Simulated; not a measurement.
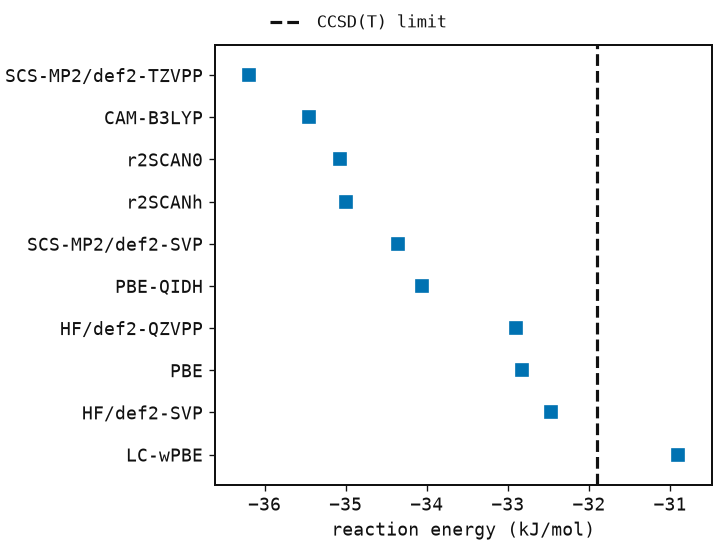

Electronic reaction energy of CH₅NSZn (C[S][Zn][NH2]) + AlSiH₄OCl (O[SiH2][AlH][Cl]) → ZnAlNH₃Cl ([NH2][Zn][AlH][Cl]) + CH₆OSSi (CS[SiH2]O) (SMILES in brackets) at several levels (functionals in def2-TZVPP unless a basis is named), isolated molecules at PBE0-D4 triple-zeta geometries, minima by their frequencies, no zero-point or thermal terms. The line is frozen-core CCSD(T) at the basis limit (MP2 extrapolated from triple and quadruple zeta, plus CCSD(T) less MP2 in a smaller set). Choice of cores on heavy atoms: Zn/Cu 3s3p. PBE-QIDH holds a correlation term that converges slowly with the basis, so part of the distance to the limit is basis error. No dispersion term is added to PBE-QIDH. The distance of SCS-MP2/def2-TZVPP, SCS-MP2/def2-SVP and HF/def2-SVP to the limit includes basis error.

What range do the values span, the line included?

Answer. From −36.2 kJ/mol (SCS-MP2/def2-TZVPP) to −30.9 kJ/mol (LC-wPBE).

Give the values.

Answer.
```csv
level,kJ/mol,less CCSD(T) limit
SCS-MP2/def2-TZVPP,−36.2,−4.3
CAM-B3LYP,−35.5,−3.6
r2SCAN0,−35.1,−3.2
r2SCANh,−35.0,−3.1
SCS-MP2/def2-SVP,−34.4,−2.4
PBE-QIDH,−34.1,−2.2
HF/def2-QZVPP,−32.9,−1.0
PBE,−32.8,−0.9
HF/def2-SVP,−32.5,−0.6
LC-wPBE,−30.9,1.0
CCSD(T) limit,−31.9,0.0
```

Known limits of this run: no scalar relativity up to krypton; one conformer of each flexible molecule.
